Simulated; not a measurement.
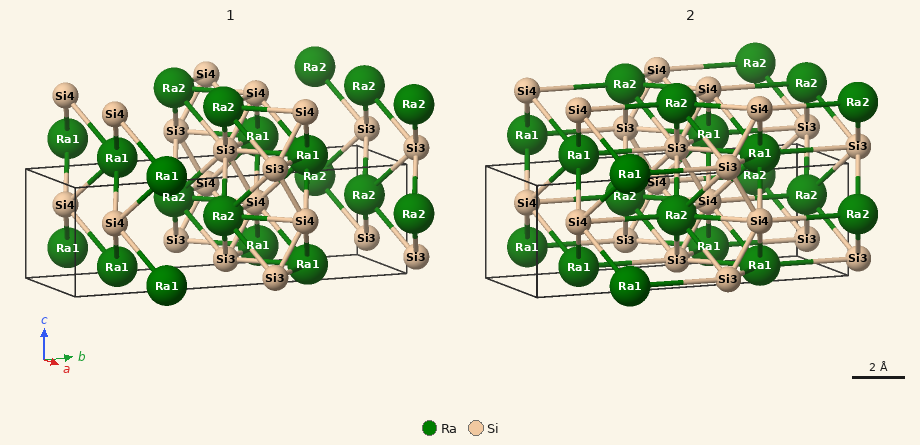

Two geometries of crystalline RaSi (built on the CrB type) (coarse preliminary run), drawn at one scale. One is the start of a relaxation, the other its converged end. Style: ball-and-stick. Shown: the conventional cell (2 times the calculation's cell), repeated 2 × 1 × 2 with one cell outlined, slightly off an axis. Lengths and directions refer to the drawn axes.

Level of theory: DFT PBE, scalar-relativistic, plane waves, PAW. Settings: plane-wave cutoff 600 eV; k-point mesh 4 × 4 × 4; occupations gaussian; smearing width 0.05 eV; no spin polarisation; cell relaxed at fixed volume; force threshold 0.04 eV/Å; at most 40 steps.

Question: Which geometry has the lower energy?

Answer: Structure 2 is the relaxed one. Case: volume 37.186 Å^3/atom. The largest moves relative to the cell, 0.094 Å, are those of Ra1 and Ra2. Ra1 goes along +b. By element the largest moves are Ra 0.094 Å, Si 0.069 Å. The drawn cell changes at constant volume: a 4.890 → 5.069 Å (+3.7 %), b 14.089 → 13.236 Å (−6.1 %), c 4.318 → 4.434 Å (+2.7 %). Some distances before and after: Ra1–Si3 4.617 → 4.174 Å, Ra1–Si4 3.458 → 3.544 Å, Si3–Si4 2.509 → 2.589 Å, Ra1–Si3 (another image) 3.446 → 3.521 Å. Bond angles that change, for instance: Si3–Ra2–Si3 141.2° → 143.6°. The space group stays Cmcm (No. 63). The energy falls by 42.7 meV per cell of the calculation in 4 accepted moves (5 points after the start). Largest force component: 0.24 eV/Å at the start, 0.026 eV/Å at the end. Pressure: 0.40 GPa at the start and −1.23 GPa at the end. At 1 point the geometry stayed and the basis and grid were re-selected for the new cell (energy shift of less than 0.05 meV per cell of the calculation at most each time). The run took about 2.4 core-minutes on a shared host.
